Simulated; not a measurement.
## Run report: AlH2O, geometry relaxation

- system: AlH2O, multiplicity 2
- method: PBE0/def2-SVP, UKS

Figures and captions count atoms from 1; the log counts them from 0 in places.

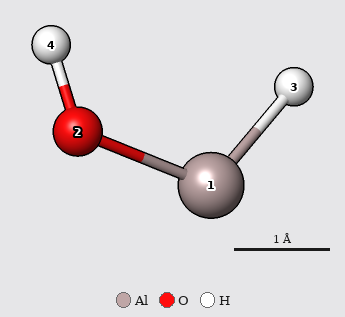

*The input geometry (ball-and-stick view, seen at a tilt; atoms are numbered from 1 in the order of the input). Sticks mark near contacts.*

**Input file**
```yaml
crystal:
  periodic: [false, false, false]
  atoms:
    - symbol: Al
      position_ang: [0.579700, -0.394200, -0.239900]
    - symbol: O
      position_ang: [0.544600, -1.676400, 0.876800]
    - symbol: H
      position_ang: [1.716800, -0.394500, -1.350200]
    - symbol: H
      position_ang: [1.181200, -2.389100, 0.859500]
basis:
  gaussian:
    orbitals: def2-SVP
magnetization:
  spin_polarized: true
  initial_magnetization: 1
hamiltonian:
  xc: pbe0
relax: {}
```

Machine: 1 thread of Arm Neoverse V1, 24 GiB of memory available, shared host.

Command:
```bash
dft run job.yaml --threads 1 --pin off --max-ram 3480MiB --events-out events.jsonl --progress --plain --runs-dir runs
```

**The program's output**
```
The last accepted step is kept in runs//last_step.txt (removed where the run ends without a failure and the disk answers)
Functional definition: PBE0
  name "PBE0"
  parameter a = 0.25
  parameter kappa = 0.804
  parameter beta = 0.06672455060314922
  exchange = (1 - a)*pbe_x(kappa = kappa, mu = beta*pi^2/3) + a*exact_x
  correlation = pbe_c(beta = beta)
417 factors; integrals over basis functions are off by at most 3.6e-4 eV
mean field evaluation 1: about -8662.2042 eV, gradient 3.7e1 eV
mean field evaluation 2: about -8639.0806 eV, gradient 8.1e1 eV
mean field evaluation 4: about -8667.1892 eV, gradient 9.9e-1 eV
mean field evaluation 8: about -8667.1970 eV, gradient 1.0e-2 eV
mean field -8667.19704962 eV, -318.5136167365 hartree, gradient 4.0e-5 eV, S^2 0.752526; 0 other end points of the search recorded, 0 dependent functions left out
the calculation of the forces begins
reference -8667.19707506 eV, -318.5136176712 hartree; 12, 11 occupied and 30, 31 virtual orbitals, 417 factors
relax step   1: F+E_penalty+E_count = -8667.19704962 eV  Δ(F+E_penalty+E_count) = +0.000e0 eV  max|allowed force component| = 2.623e-1 eV/Å  Δτ_max = 0.0000 Å  (23 SCF iters, accepted)
these checks for a lower state are left out or cut short: starts, cluster_reference, orbital_swaps, neighbouring_geometries, increment
417 factors; integrals over basis functions are off by at most 3.6e-4 eV
mean field evaluation 16: about -8667.2039 eV, gradient 1.3e-3 eV
mean field -8667.20469298 eV, -318.5138976247 hartree, gradient 2.1e-5 eV, S^2 0.752719; 0 other end points of the search recorded, 0 dependent functions left out
the calculation of the forces begins
reference -8667.20471844 eV, -318.5138985603 hartree; 12, 11 occupied and 30, 31 virtual orbitals, 417 factors
relax step   2: F+E_penalty+E_count = -8667.20469298 eV  Δ(F+E_penalty+E_count) = -7.643e-3 eV  max|allowed force component| = 1.331e-1 eV/Å  Δτ_max = 0.0231 Å  (24 SCF iters, accepted)
these checks for a lower state are left out or cut short: starts, cluster_reference, orbital_swaps, neighbouring_geometries, increment
417 factors; integrals over basis functions are off by at most 3.6e-4 eV
mean field -8667.20602578 eV, -318.5139466042 hartree, gradient 1.7e-5 eV, S^2 0.752805; 0 other end points of the search recorded, 0 dependent functions left out
the calculation of the forces begins
reference -8667.20605126 eV, -318.5139475404 hartree; 12, 11 occupied and 30, 31 virtual orbitals, 417 factors
relax step   3: F+E_penalty+E_count = -8667.20602578 eV  Δ(F+E_penalty+E_count) = -1.333e-3 eV  max|allowed force component| = 5.903e-2 eV/Å  Δτ_max = 0.0127 Å  (24 SCF iters, accepted)
these checks for a lower state are left out or cut short: starts, cluster_reference, orbital_swaps, neighbouring_geometries, increment
417 factors; integrals over basis functions are off by at most 3.6e-4 eV
mean field -8667.20716264 eV, -318.5139883831 hartree, gradient 2.5e-5 eV, S^2 0.752825; 0 other end points of the search recorded, 0 dependent functions left out
the calculation of the forces begins
reference -8667.20718815 eV, -318.5139893205 hartree; 12, 11 occupied and 30, 31 virtual orbitals, 417 factors
relax step   4: F+E_penalty+E_count = -8667.20716264 eV  Δ(F+E_penalty+E_count) = -1.137e-3 eV  max|allowed force component| = 4.313e-2 eV/Å  Δτ_max = 0.0210 Å  (24 SCF iters, accepted)
these checks for a lower state are left out or cut short: starts, cluster_reference, orbital_swaps, neighbouring_geometries, increment
417 factors; integrals over basis functions are off by at most 3.6e-4 eV
mean field evaluation 32: about -8667.2075 eV, gradient 1.3e-2 eV
mean field -8667.20747012 eV, -318.5139996828 hartree, gradient 2.5e-5 eV, S^2 0.752844; 0 other end points of the search recorded, 0 dependent functions left out
the calculation of the forces begins
reference -8667.20749571 eV, -318.5140006233 hartree; 12, 11 occupied and 30, 31 virtual orbitals, 417 factors
relax step   5: F+E_penalty+E_count = -8667.20747012 eV  Δ(F+E_penalty+E_count) = -3.075e-4 eV  max|allowed force component| = 2.646e-2 eV/Å  Δτ_max = 0.0237 Å  (24 SCF iters, accepted)
these checks for a lower state are left out or cut short: starts, cluster_reference, orbital_swaps, neighbouring_geometries, increment
417 factors; integrals over basis functions are off by at most 3.5e-4 eV
mean field -8667.20446349 eV, -318.5138891910 hartree, gradient 1.9e-5 eV, S^2 0.752941; 0 other end points of the search recorded, 0 dependent functions left out
the calculation of the forces begins
reference -8667.20448891 eV, -318.5138901251 hartree; 12, 11 occupied and 30, 31 virtual orbitals, 417 factors
relax step   6: F+E_penalty+E_count = -8667.20446349 eV  Δ(F+E_penalty+E_count) = +3.007e-3 eV  max|allowed force component| = 1.377e-1 eV/Å  Δτ_max = 0.0270 Å  (23 SCF iters, rejected (line search))
these checks for a lower state are left out or cut short: starts, cluster_reference, orbital_swaps, neighbouring_geometries, increment
417 factors; integrals over basis functions are off by at most 3.6e-4 eV
mean field -8667.20754178 eV, -318.5140023163 hartree, gradient 2.0e-5 eV, S^2 0.752849; 0 other end points of the search recorded, 0 dependent functions left out
the calculation of the forces begins
reference -8667.20756734 eV, -318.5140032556 hartree; 12, 11 occupied and 30, 31 virtual orbitals, 417 factors
relax step   7: F+E_penalty+E_count = -8667.20754178 eV  Δ(F+E_penalty+E_count) = -7.166e-5 eV  max|allowed force component| = 5.124e-4 eV/Å  Δτ_max = 0.0045 Å  (21 SCF iters, accepted)
```

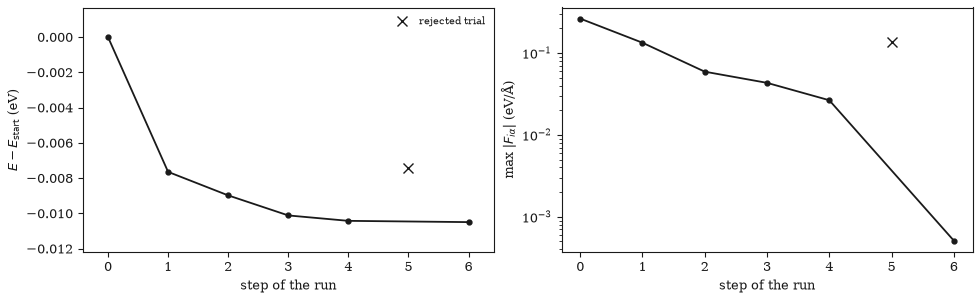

*Progress of the relaxation, step by step (the first geometry is step 0 here and step 1 in the log).*

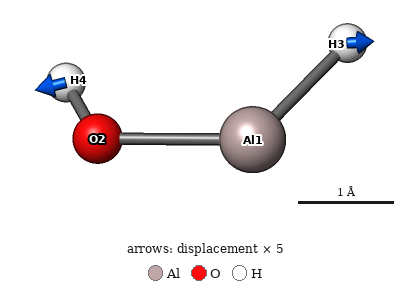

*The starting structure with the displacements as blue arrows, magnified 5 times (ball-and-stick view, seen at a tilt). The two geometries are laid on each other by the best rigid fit.*

Over 6 geometry steps the energy falls by 0.010 eV. The largest force component goes from 0.26 to 0.00051 eV/Å. The line search rejected the trial step at point 5 (counted from 0) and went back. The atom that moves furthest after the best rigid fit is H4 (0.069 Å). Largest moves by element: H 0.069 Å, O 0.016 Å, Al 0.007 Å. Among the contacts that change: Al1–H3 1.589 → 1.618 Å, Al1–O2 1.701 → 1.707 Å, O2–H4 0.956 → 0.960 Å. Among the angles that change: Al1–O2–H4 122.5° → 127.4°. (Atoms are counted from 1 in the order of the input.)

```
417 factors; integrals over basis functions are off by at most 3.6e-4 eV
mean field -8667.20754178 eV, -318.5140023163 hartree, gradient 2.0e-5 eV, S^2 0.752849; 1 other end points of the search recorded, 0 dependent functions left out
the calculation of the forces begins
reference -8667.20756734 eV, -318.5140032556 hartree; 12, 11 occupied and 30, 31 virtual orbitals, 417 factors
Total energy: -8667.20756734 eV, -318.5140032556 hartree
Atom 0 at     0.581126    -0.390257    -0.245246 Å, force    -0.000512     0.000311     0.000181 eV/Å
Atom 1 at     0.557495    -1.682707     0.870341 Å, force     0.000038     0.000350    -0.000246 eV/Å
Atom 2 at     1.723080    -0.352878    -1.391175 Å, force     0.000166    -0.000501     0.000287 eV/Å
Atom 3 at     1.160598    -2.428358     0.912280 Å, force     0.000308    -0.000159    -0.000221 eV/Å
Dipole moment:     0.136193    -0.102768    -0.045967 e Å
```

**Trajectory as extended XYZ (Å, eV, eV/Å), 7 frames, from step=1 to step=7**
```
4
Properties=species:S:1:pos:R:3:forces:R:3 step=1 energy=-8667.19705
Al    0.5797   -0.3942   -0.2399   -0.2623   0.2553   0.0392
O     0.5446   -1.6764    0.8768   -0.1434  -0.0100   0.1497
H     1.7168   -0.3945   -1.3502    0.2441   0.0162  -0.2515
H     1.1812   -2.3891    0.8595    0.1616  -0.2615   0.0626
4
Properties=species:S:1:pos:R:3:forces:R:3 step=2 energy=-8667.20469
Al    0.5761   -0.3931   -0.2381   -0.0739   0.1331  -0.0401
O     0.5428   -1.6795    0.8823    0.0167  -0.0695   0.0420
H     1.7251   -0.3825   -1.3681    0.0512   0.0055  -0.0548
H     1.1784   -2.3991    0.8700    0.0060  -0.0691   0.0529
4
Properties=species:S:1:pos:R:3:forces:R:3 step=3 energy=-8667.20603
Al    0.5759   -0.3911   -0.2393   -0.0103   0.0115   0.0001
O     0.5434   -1.6822    0.8836    0.0590  -0.0112  -0.0478
H     1.7275   -0.3743   -1.3775   -0.0105   0.0009   0.0096
H     1.1755   -2.4066    0.8794   -0.0382  -0.0012   0.0381
4
Properties=species:S:1:pos:R:3:forces:R:3 step=4 energy=-8667.20716
Al    0.5776   -0.3894   -0.2432   -0.0057  -0.0316   0.0338
O     0.5512   -1.6821    0.8771    0.0173   0.0286  -0.0431
H     1.7252   -0.3645   -1.3831    0.0012   0.0046  -0.0057
H     1.1683   -2.4181    0.8954   -0.0127  -0.0016   0.0151
4
Properties=species:S:1:pos:R:3:forces:R:3 step=5 energy=-8667.20747
Al    0.5837   -0.3916   -0.2451   -0.0119   0.0118  -0.0013
O     0.5558   -1.6839    0.8709    0.0265  -0.0178  -0.0066
H     1.7227   -0.3496   -1.3943    0.0014  -0.0098   0.0083
H     1.1600   -2.4291    0.9148   -0.0160   0.0158  -0.0004
4
Properties=species:S:1:pos:R:3:forces:R:3 step=6 energy=-8667.20446 accepted=F
Al    0.5631   -0.3843   -0.2533    0.1046  -0.1275   0.0483
O     0.5799   -1.6719    0.8683   -0.1377   0.0980   0.0006
H     1.7261   -0.3595   -1.3788   -0.0296   0.0503  -0.0340
H     1.1532   -2.4385    0.9099    0.0626  -0.0208  -0.0149
4
Properties=species:S:1:pos:R:3:forces:R:3 step=7 energy=-8667.20754
Al    0.5811   -0.3903   -0.2452   -0.0005   0.0003   0.0002
O     0.5575   -1.6827    0.8703    0.0000   0.0003  -0.0002
H     1.7231   -0.3529   -1.3912    0.0002  -0.0005   0.0003
H     1.1606   -2.4284    0.9123    0.0003  -0.0002  -0.0002
```

**Key numbers**

```csv
quantity,value
outcome,converged
total energy,−318.514003 hartree
basis functions,42
largest force,0.001 eV/Å
⟨S²⟩,0.753
SCF solution under orbital rotations,stable
dipole moment,0.85 D
wall time,8.7 s
peak memory,0.11 GiB
```
